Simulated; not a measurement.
## Electron scattering at the Σ9 (221) boundary in fcc Ag

How much does the Σ9 (221) boundary in fcc Ag reflect electrons?

Program: an electronic-structure code. Level of theory: plane-wave DFT, LDA, PAW files; relaxation of a bicrystal slab with its lowest layers held; PAW set soft_1, in the first sound run; inputs show where later runs differ. Results are calculated unless marked as measured.

### 1. The structure

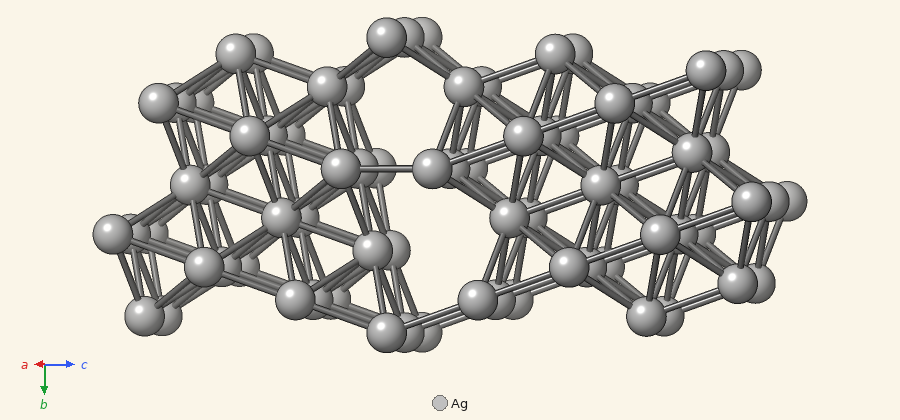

Start, viewed from the side, with the c axis across the page; silver light grey. 2×1×1 cells are drawn. Some periodic images of atoms are drawn too.

The cell holds 28 atoms: 28 Ag. Cell: a = 2.889 Å, b = 8.668 Å, c = 30.069 Å, α = 90.0°, β = 90.0°, γ = 90.0°. It derives from Ag. built on the (2 2 1) plane; 2 overlapping atoms removed and the grains opened by 0 Å. Vacuum lies along c.

### 2. Relaxing the bicrystal

The boundary is built by mirroring the lower grain in the boundary plane and removing any atoms that overlap. A thin bicrystal slab is relaxed first, with the lowest layers held and the upper grain free to shift and open.

Contents of input.yaml:

```yaml
crystal:
  lattice:
    - [2.8893797293, 0.0, 0.0]
    - [0.0, 8.6681391879, 0.0]
    - [0.0, 0.0, 30.0689333324]
  atoms:
    - { symbol: Ag, position: [2.0e-10, 0.6666666666, 0.1662845817] }
    - { symbol: Ag, position: [0.5000000002, 0.9444444444, 0.1889336502] }
    - { symbol: Ag, position: [2.0e-10, 0.2222222222, 0.2115827188] }
    - { symbol: Ag, position: [0.5000000002, 0.5, 0.2342317874] }
    - { symbol: Ag, position: [1.0e-10, 0.7777777778, 0.256880856] }
    - { symbol: Ag, position: [0.5000000001, 0.0555555555, 0.2795299246] }
    - { symbol: Ag, position: [1.0e-10, 0.3333333333, 0.3021789932] }
    - { symbol: Ag, position: [0.5000000001, 0.6111111111, 0.3248280617] }
    - { symbol: Ag, position: [1.0e-10, 0.8888888889, 0.3474771303] }
    - { symbol: Ag, position: [0.5000000001, 0.1666666667, 0.3701261989] }
    - { symbol: Ag, position: [0.0, 0.4444444444, 0.3927752675] }
    - { symbol: Ag, position: [0.5, 0.7222222222, 0.4154243361] }
    - { symbol: Ag, position: [0.0, 0.0, 0.4380734047] }
    - { symbol: Ag, position: [0.0, 0.4444444444, 0.4833715418] }
    - { symbol: Ag, position: [0.5000000001, 0.1666666667, 0.5060206104] }
    - { symbol: Ag, position: [1.0e-10, 0.8888888889, 0.528669679] }
    - { symbol: Ag, position: [0.5000000001, 0.6111111111, 0.5513187476] }
    - { symbol: Ag, position: [1.0e-10, 0.3333333333, 0.5739678162] }
    - { symbol: Ag, position: [0.5000000001, 0.0555555555, 0.5966168848] }
    - { symbol: Ag, position: [1.0e-10, 0.7777777778, 0.6192659533] }
    - { symbol: Ag, position: [0.5000000002, 0.5, 0.6419150219] }
    - { symbol: Ag, position: [2.0e-10, 0.2222222222, 0.6645640905] }
    - { symbol: Ag, position: [0.5000000002, 0.9444444444, 0.6872131591] }
    - { symbol: Ag, position: [2.0e-10, 0.6666666666, 0.7098622277] }
    - { symbol: Ag, position: [0.5000000002, 0.3888888889, 0.7325112963] }
    - { symbol: Ag, position: [2.0e-10, 0.1111111111, 0.7551603648] }
    - { symbol: Ag, position: [0.5000000003, 0.8333333333, 0.7778094334] }
    - { symbol: Ag, position: [3.0e-10, 0.5555555555, 0.800458502] }
kpoints:
  mp_grid: { grid: [8, 3, 1] }
hamiltonian:
  xc: lda
  pseudopotentials: { kind: paw, paw: { folder: soft_1 }, xc_functional: pbe }
scf:
  occupations: { method: fermi_dirac, width: 0.1 }
relax:
  f_tol: 0.03
  max_steps: 80
  constraints: [{ sites: [0, 1, 2, 3, 4] }]
```

The run is started by

```bash
$ dft run input.yaml --threads 4 --pin off --max-ram 15360MiB --backend cpu --events-out ev --progress --plain --runs-dir out
```

Numbers of over 12 decimals in the logs are rounded to 6 here.

The program printed:

```text
Engine: dft, aarch64-unknown-linux-gnu
Pseudopotentials: kind: paw
Pseudopotential: Ag, paw, valence charge 19, recommended cutoff 420 eV (normal), soft_1/Ag.paw
Functional definition: SPW92
  exchange = slater_x
  correlation = pw_c
Crystal: 28 atoms, lattice volume = 753.093 Å³
Basis set: ecut = 420 eV, 14713 PW (Γ)
Bands: 320, of which v1, the nominal top of the filled ones, is band 266 counted from 1 (265 counted from 0)
Symmetry: 2 space group operations
Space group: Pm (ITA 6), of the structure as read, at distance tolerance 9.1e-5 Å
k-points: 10 of 24 (time reversal used)
Non-local potential: Ag, projectors of the file, l = 0: 3, l = 1: 2, l = 2: 2, l = 3: 1
PAW form: soft (Blöchl's): semilocal exchange-correlation on the pseudo side does not see the compensation charge
PAW frozen core: Ag, regenerated for the run's functional, and the local potential with it (the file was generated under x = pbe(κ = 0.804, μ = 0.219515), c = pbe(β = 0.066725))
PAW one-centre angular grid: Ag, 590 points (default); XC on 64 Gauss nodes
Initial density: superposition of atomic densities (neutral atoms: chi_scale 0, normalization atom)
Initial wavefunctions: pseudopotential atomic-orbital guess
Functional: x = slater, c = lda
SCF iter   1: F=—  HF=-208832.972670 eV  |F-HF|=—  |Δ(HF+E_count)|=         —  Δρ=6.55e-2  dr2=3.57e1  ethr=3.10e-3  ⟨swp⟩=6.0  Hψ=11494  notcnv=0  defer=158
preconditioner: auto → LDOS  [metal: Δε(μ)=0.005 eV  Ē_g=9.204 eV  σ=0.100 eV  W_gap=0.01  n_scr=208 (ndim 8)  ℏωp=23.7 eV  f_vac=0.323  D(μ)=11.07/eV (n_scr^D=54)  β→1.0]
SCF iter   2: F=—  HF=-208838.485963 eV  |F-HF|=—  |Δ(HF+E_count)|=    5.51e0  Δρ=8.92e-2  dr2=4.88e1  ethr=3.10e-3  ⟨swp⟩=3.0  Hψ=8164  notcnv=0  defer=354
SCF iter   3: F=—  HF=-208823.376714 eV  |F-HF|=—  |Δ(HF+E_count)|=    1.51e1  Δρ=1.39e-2  dr2=9.96e-1  ethr=3.10e-3  ⟨swp⟩=2.5  Hψ=6097  notcnv=0  defer=351
SCF iter   4: F=—  HF=-208823.073573 eV  |F-HF|=—  |Δ(HF+E_count)|=   3.03e-1  Δρ=1.66e-3  dr2=2.37e-2  ethr=1.87e-4  ⟨swp⟩=2.0  Hψ=6430  notcnv=0  defer=356
SCF iter   5: F=—  HF=-208823.067126 eV  |F-HF|=—  |Δ(HF+E_count)|=   6.45e-3  Δρ=6.59e-4  dr2=2.84e-3  ethr=4.45e-6  ⟨swp⟩=3.0  Hψ=6564  notcnv=0  defer=356
SCF iter   6: F=—  HF=-208823.066984 eV  |F-HF|=—  |Δ(HF+E_count)|=   1.42e-4  Δρ=1.39e-4  dr2=1.41e-4  ethr=5.34e-7  ⟨swp⟩=2.2  Hψ=4637  notcnv=0  defer=356
SCF iter   7: F=-208823.066980 eV  HF=-208823.066988 eV  |F-HF|=7.33e-6  |Δ(HF+E_count)|=   3.98e-6  Δρ=4.23e-5  dr2=1.42e-5  ethr=4.23e-9  ⟨swp⟩=3.0  Hψ=12064  notcnv=0
SCF 1 converged in 7 iterations: F = -208823.066980 eV  dr2 = 1.42e-5
  greatest PAW one-centre occupation: 1.001 electrons in one spin orbital (limit 2), on the Ag atom at site 17 (counted from 0), in its partial waves of l = 0
relax step   1: F+E_penalty+E_count = -208823.06698027 eV  Δ(F+E_penalty+E_count) = +0.000e0 eV  max|allowed force component| = 7.497e-1 eV/Å  Δτ_max = 0.0000 Å  (7 SCF iters, dr2 threshold 2.25e-5 eV, accepted)
Initial density: handed on by an earlier stage of this run
Initial wavefunctions: those handed on with the density
iter 1 solved again at ethr=4.09e-5 eV; its pass at ethr=3.10e-3 eV (dr2=2.17e-1 eV) is discarded
SCF iter   1: F=—  HF=-208823.285587 eV  |F-HF|=—  |Δ(HF+E_count)|=         —  Δρ=3.32e-3  dr2=9.98e-2  ethr=4.09e-5  ⟨swp⟩=2.0  Hψ=10612  notcnv=0  defer=340
preconditioner: auto → LDOS  [metal: Δε(μ)=0.080 eV  Ē_g=9.767 eV  σ=0.100 eV  W_gap=0.20  n_scr=208 (ndim 8)  ℏωp=23.7 eV  f_vac=0.324  D(μ)=9.65/eV (n_scr^D=50)  β→1.0]
SCF iter   2: F=—  HF=-208823.285683 eV  |F-HF|=—  |Δ(HF+E_count)|=   9.60e-5  Δρ=3.49e-3  dr2=1.12e-1  ethr=1.88e-5  ⟨swp⟩=2.6  Hψ=5672  notcnv=0  defer=340
SCF iter   3: F=—  HF=-208823.255514 eV  |F-HF|=—  |Δ(HF+E_count)|=   3.02e-2  Δρ=6.33e-4  dr2=4.78e-3  ethr=1.88e-5  ⟨swp⟩=2.0  Hψ=5326  notcnv=0  defer=340
SCF iter   4: F=—  HF=-208823.254921 eV  |F-HF|=—  |Δ(HF+E_count)|=   5.93e-4  Δρ=2.75e-4  dr2=5.14e-4  ethr=8.98e-7  ⟨swp⟩=2.4  Hψ=5740  notcnv=0  defer=341
SCF iter   5: F=—  HF=-208823.254789 eV  |F-HF|=—  |Δ(HF+E_count)|=   1.32e-4  Δρ=4.11e-5  dr2=2.52e-5  ethr=9.67e-8  ⟨swp⟩=2.8  Hψ=5691  notcnv=0  defer=341
SCF iter   6: F=-208823.254783 eV  HF=-208823.254786 eV  |F-HF|=2.43e-6  |Δ(HF+E_count)|=   3.90e-6  Δρ=1.77e-5  dr2=3.51e-6  ethr=4.75e-9  ⟨swp⟩=4.0  Hψ=9824  notcnv=0
SCF 2 converged in 6 iterations: F = -208823.254783 eV  dr2 = 3.51e-6
relax step   2: F+E_penalty+E_count = -208823.25478312 eV  Δ(F+E_penalty+E_count) = -1.878e-1 eV  max|allowed force component| = 2.969e-1 eV/Å  Δτ_max = 0.1918 Å  (6 SCF iters, dr2 threshold 3.51e-5 eV, accepted)
SCF iter   1: F=—  HF=-208823.775507 eV  |F-HF|=—  |Δ(HF+E_count)|=         —  Δρ=8.86e-3  dr2=6.08e-1  ethr=1.19e-3  ⟨swp⟩=6.4  Hψ=9044  notcnv=0  defer=325
preconditioner: auto → LDOS  [metal: Δε(μ)=0.023 eV  Ē_g=9.796 eV  σ=0.100 eV  W_gap=0.06  n_scr=208 (ndim 8)  ℏωp=23.7 eV  f_vac=0.330  D(μ)=9.72/eV (n_scr^D=50)  β→1.0]
SCF iter   2: F=—  HF=-208823.672498 eV  |F-HF|=—  |Δ(HF+E_count)|=   1.03e-1  Δρ=7.30e-3  dr2=6.23e-1  ethr=1.14e-4  ⟨swp⟩=2.8  Hψ=6553  notcnv=0  defer=353
SCF iter   3: F=—  HF=-208823.521222 eV  |F-HF|=—  |Δ(HF+E_count)|=   1.51e-1  Δρ=1.67e-3  dr2=2.52e-2  ethr=1.14e-4  ⟨swp⟩=2.0  Hψ=4808  notcnv=0  defer=353
SCF iter   4: F=—  HF=-208823.518820 eV  |F-HF|=—  |Δ(HF+E_count)|=   2.40e-3  Δρ=1.39e-3  dr2=1.27e-2  ethr=4.74e-6  ⟨swp⟩=3.0  Hψ=6799  notcnv=0  defer=353
SCF iter   5: F=—  HF=-208823.515509 eV  |F-HF|=—  |Δ(HF+E_count)|=   3.31e-3  Δρ=4.27e-4  dr2=1.34e-3  ethr=2.39e-6  ⟨swp⟩=2.0  Hψ=5291  notcnv=0  defer=353
SCF iter   6: F=—  HF=-208823.515109 eV  |F-HF|=—  |Δ(HF+E_count)|=   4.00e-4  Δρ=8.89e-5  dr2=5.65e-5  ethr=2.52e-7  ⟨swp⟩=2.0  Hψ=5568  notcnv=0  defer=352
SCF iter   7: F=-208823.515090 eV  HF=-208823.515091 eV  |F-HF|=1.43e-6  |Δ(HF+E_count)|=   1.83e-5  Δρ=1.54e-5  dr2=1.89e-6  ethr=1.04e-9  ⟨swp⟩=3.0  Hψ=12802  notcnv=0
SCF 3 converged in 7 iterations: F = -208823.515090 eV  dr2 = 1.89e-6
relax step   3: F+E_penalty+E_count = -208823.51508954 eV  Δ(F+E_penalty+E_count) = -2.603e-1 eV  max|allowed force component| = 2.207e-1 eV/Å  Δτ_max = 0.2000 Å  (7 SCF iters, dr2 threshold 5.51e-6 eV, accepted)
[... from here on, the SCF cycles and remarks between the steps are left out ...]
relax step   4: F+E_penalty+E_count = -208823.69370600 eV  Δ(F+E_penalty+E_count) = -1.786e-1 eV  max|allowed force component| = 1.331e-1 eV/Å  Δτ_max = 0.1944 Å  (7 SCF iters, dr2 threshold 7.64e-6 eV, accepted)
relax step   5: F+E_penalty+E_count = -208823.85154505 eV  Δ(F+E_penalty+E_count) = -1.578e-1 eV  max|allowed force component| = 1.583e-1 eV/Å  Δτ_max = 0.1939 Å  (7 SCF iters, dr2 threshold 6.44e-6 eV, accepted)
relax step   6: F+E_penalty+E_count = -208823.94842880 eV  Δ(F+E_penalty+E_count) = -9.688e-2 eV  max|allowed force component| = 1.228e-1 eV/Å  Δτ_max = 0.1921 Å  (7 SCF iters, dr2 threshold 9.12e-6 eV, accepted)
relax step   7: F+E_penalty+E_count = -208823.99556011 eV  Δ(F+E_penalty+E_count) = -4.713e-2 eV  max|allowed force component| = 5.179e-2 eV/Å  Δτ_max = 0.1949 Å  (7 SCF iters, dr2 threshold 9.08e-6 eV, accepted)
relax step   8: F+E_penalty+E_count = -208823.99754396 eV  Δ(F+E_penalty+E_count) = -1.984e-3 eV  max|allowed force component| = 3.195e-2 eV/Å  Δτ_max = 0.0400 Å  (8 SCF iters, accepted)
relax step   9: F+E_penalty+E_count = -208823.99921128 eV  Δ(F+E_penalty+E_count) = -1.667e-3 eV  max|allowed force component| = 9.700e-3 eV/Å  Δτ_max = 0.0400 Å  (7 SCF iters, accepted)
relax step  10: F+E_penalty+E_count = -208824.00134039 eV  Δ(F+E_penalty+E_count) = -2.129e-3 eV  max|allowed force component| = 2.923e-2 eV/Å  Δτ_max = 0.0760 Å  (8 SCF iters, accepted)
relax step  11: F+E_penalty+E_count = -208824.00368131 eV  Δ(F+E_penalty+E_count) = -2.341e-3 eV  max|allowed force component| = 6.493e-2 eV/Å  Δτ_max = 0.1743 Å  (8 SCF iters, accepted)
relax step  12: F+E_penalty+E_count = -208824.00565193 eV  Δ(F+E_penalty+E_count) = -1.971e-3 eV  max|allowed force component| = 2.930e-2 eV/Å  Δτ_max = 0.0226 Å  (5 SCF iters, dr2 threshold 4.22e-6 eV, accepted)
relax step  13: F+E_penalty+E_count = -208824.00565335 eV  Δ(F+E_penalty+E_count) = -1.419e-6 eV  max|allowed force component| = 2.926e-2 eV/Å  Δτ_max = 0.0000 Å  (3 SCF iters, accepted)
SCF iter   1: F=—  HF=-208824.045688 eV  |F-HF|=—  |Δ(HF+E_count)|=         —  Δρ=3.43e-3  dr2=9.38e-2  ethr=1.49e-4  ⟨swp⟩=4.8  Hψ=7901  notcnv=0  defer=356
preconditioner: auto → LDOS  [metal: Δε(μ)=0.004 eV  Ē_g=10.007 eV  σ=0.100 eV  W_gap=0.01  n_scr=208 (ndim 8)  ℏωp=23.7 eV  f_vac=0.355  D(μ)=9.62/eV (n_scr^D=50)  β→1.0]
SCF iter   2: F=—  HF=-208824.026046 eV  |F-HF|=—  |Δ(HF+E_count)|=   1.96e-2  Δρ=2.58e-3  dr2=4.79e-2  ethr=1.76e-5  ⟨swp⟩=2.6  Hψ=6186  notcnv=0  defer=357
SCF iter   3: F=—  HF=-208824.007052 eV  |F-HF|=—  |Δ(HF+E_count)|=   1.90e-2  Δρ=2.26e-4  dr2=1.08e-3  ethr=9.00e-6  ⟨swp⟩=2.8  Hψ=5269  notcnv=0  defer=357
SCF iter   4: F=—  HF=-208824.006767 eV  |F-HF|=—  |Δ(HF+E_count)|=   2.85e-4  Δρ=1.43e-4  dr2=2.52e-4  ethr=2.03e-7  ⟨swp⟩=3.0  Hψ=6659  notcnv=0  defer=357
SCF iter   5: F=—  HF=-208824.006787 eV  |F-HF|=—  |Δ(HF+E_count)|=   1.98e-5  Δρ=7.75e-5  dr2=5.22e-5  ethr=4.73e-8  ⟨swp⟩=2.0  Hψ=5256  notcnv=0  defer=357
SCF iter   6: F=—  HF=-208824.006725 eV  |F-HF|=—  |Δ(HF+E_count)|=   6.20e-5  Δρ=1.24e-5  dr2=1.99e-6  ethr=9.81e-9  ⟨swp⟩=2.0  Hψ=5237  notcnv=0  defer=357
SCF iter   7: F=—  HF=-208824.006725 eV  |F-HF|=—  |Δ(HF+E_count)|=   3.98e-7  Δρ=4.67e-6  dr2=2.02e-7  ethr=3.73e-10  ⟨swp⟩=2.1  Hψ=4592  notcnv=0  defer=357
SCF iter   8: F=-208824.006725 eV  HF=-208824.006725 eV  |F-HF|=1.40e-8  |Δ(HF+E_count)|=   1.33e-8  Δρ=1.13e-6  dr2=1.61e-8  ethr=1.88e-11  ⟨swp⟩=4.6  Hψ=10165  notcnv=0
SCF 14 converged in 8 iterations: F = -208824.006725 eV  dr2 = 1.61e-8
relax step  14: F+E_penalty+E_count = -208824.00672458 eV  Δ(F+E_penalty+E_count) = -1.071e-3 eV  max|allowed force component| = 7.836e-3 eV/Å  Δτ_max = 0.0687 Å  (8 SCF iters, accepted)
SCF converged after 8 iterations
Free energy (F): -208824.006725 eV
Harris-Foulkes:  -208824.006725 eV  (|F-HF|=1.40e-8)
Internal energy: -208823.703399 eV  (E = F + TS)
E sigma→0 (E₀):  -208823.855062 eV
Entropy (-TS):   -0.303326 eV (-10.833 meV/atom)
Fermi energy:    9.004265 eV
--- Per-component energies (eV) ---
  E_band       = -10964.432084
  E_kinetic    = 13100.908769
  E_local      = -776764.061798  (includes V_loc(G=0)·N_el)
  E_nonlocal   = 1088.033988
  E_hartree    = 385648.914293
  E_xc         = -4423.824379
  E_vxc        = -5627.209677  (∫ρ·V_xc dr)
  E_paw        = -107062.843443  (= ΣΔE_a)
  E_vpaw       = -14059.914150  (= ΣTr[D̂ρ^β])
  E_aug_tail   = 0.009874  (compensation charges beyond the density's cutoff)
  E_ewald      = 279568.864677
  E_core_change = 20.294621  (= ΣΔE_core)
  E_smearing   = -0.303326  (= −TS)
  E_closure    = -0.000000  (closes the sum)
  Σ components = -208824.006725   (vs F -208824.006725, Δ=0.00e0)
--- Forces (eV/Å), atoms counted from 1 ---
  atom   1  Ag     0.00000000     0.24636965     0.74470371
  atom   2  Ag     0.00000000    -0.14567692     0.15663723
  atom   3  Ag     0.00000000    -0.09744398    -0.03706364
  atom   4  Ag     0.00000000     0.05904943    -0.47431974
  atom   5  Ag     0.00000000    -0.06227946    -0.39009022
  atom   6  Ag     0.00000000     0.00132970     0.00030226
  atom   7  Ag     0.00000000    -0.00063344     0.00028915
  atom   8  Ag     0.00000000    -0.00012992    -0.00152423
  atom   9  Ag     0.00000000     0.00224923    -0.00124066
  atom  10  Ag     0.00000000     0.00084786     0.00134135
  atom  11  Ag     0.00000000    -0.00012497     0.00338143
  atom  12  Ag     0.00000000     0.00083837    -0.00084627
  atom  13  Ag     0.00000000    -0.00783646     0.00232154
  atom  14  Ag     0.00000000    -0.00544193    -0.00100774
  atom  15  Ag     0.00000000     0.00053385    -0.00179165
  atom  16  Ag     0.00000000     0.00502703    -0.00156688
  atom  17  Ag     0.00000000     0.00023627    -0.00160860
  atom  18  Ag     0.00000000     0.00220047     0.00151203
  atom  19  Ag     0.00000000     0.00043014     0.00134915
  atom  20  Ag     0.00000000    -0.00166432     0.00004776
  atom  21  Ag     0.00000000     0.00057810    -0.00153185
  atom  22  Ag     0.00000000     0.00182208     0.00014915
  atom  23  Ag     0.00000000    -0.00104075    -0.00002099
  atom  24  Ag     0.00000000    -0.00057832    -0.00132055
  atom  25  Ag     0.00000000    -0.00043529    -0.00021404
  atom  26  Ag     0.00000000     0.00044007     0.00028314
  atom  27  Ag     0.00000000     0.00046648     0.00069865
  atom  28  Ag     0.00000000     0.00051706     0.00074418
  max |Σ_I F_I| component: 3.86e-4 eV/Å
--- Relaxed structure (14 steps of the walk, 14 accepted, 0 SCFs on fresh bases) ---
  F+E_penalty+E_count = -208824.00672458 eV   max|allowed force component| = 7.836e-3 eV/Å
  atoms:
    - { symbol: Ag, position: [0.0, 0.666667, 0.1662845817] }
    - { symbol: Ag, position: [0.5, 0.944444, 0.188934] }
    - { symbol: Ag, position: [0.0, 0.222222, 0.2115827188] }
    - { symbol: Ag, position: [0.5, 0.500000, 0.234232] }
    - { symbol: Ag, position: [0.0, 0.777778, 0.256880856] }
    - { symbol: Ag, position: [0.5, 0.054254, 0.276422] }
    - { symbol: Ag, position: [0.0, 0.334682, 0.297468] }
    - { symbol: Ag, position: [0.5, 0.614791, 0.322037] }
    - { symbol: Ag, position: [0.0, 0.886825, 0.342764] }
    - { symbol: Ag, position: [0.5, 0.171880, 0.362571] }
    - { symbol: Ag, position: [0.0, 0.440159, 0.382847] }
    - { symbol: Ag, position: [0.5, 0.722271, 0.413891] }
    - { symbol: Ag, position: [0.0, 0.00995463, 0.424713] }
    - { symbol: Ag, position: [0.0, 0.506426, 0.467105] }
    - { symbol: Ag, position: [0.5, 0.220470, 0.479091] }
    - { symbol: Ag, position: [0.0, 0.940186, 0.508994] }
    - { symbol: Ag, position: [0.5, 0.670588, 0.528498] }
    - { symbol: Ag, position: [0.0, 0.383240, 0.549252] }
    - { symbol: Ag, position: [0.5, 0.113426, 0.570851] }
    - { symbol: Ag, position: [0.0, 0.832200, 0.594040] }
    - { symbol: Ag, position: [0.5, 0.550477, 0.614609] }
    - { symbol: Ag, position: [0.0, 0.278133, 0.636915] }
    - { symbol: Ag, position: [0.5, 1.000837, 0.657524] }
    - { symbol: Ag, position: [0.0, 0.718098, 0.678273] }
    - { symbol: Ag, position: [0.5, 0.434937, 0.704336] }
    - { symbol: Ag, position: [0.0, 0.160785, 0.723474] }
    - { symbol: Ag, position: [0.500000, 0.889348, 0.743526] }
    - { symbol: Ag, position: [6.898546541018123e-18, 0.620566, 0.762683] }
```

It took 17 min on 4 threads of Arm Neoverse V2, shared host; peak memory 4.7 GiB.

[end of part 1 of 3]

[Logs are printed without paths, hosts, clocks, repeated set-up lines and the standing remarks that a program may print on its own settings, such as how far it seeks lower states.]

[Hosts, paths, dates, database ids (printed as entryN), source tags and the programs' standing remarks are cut or masked in the printed files.]
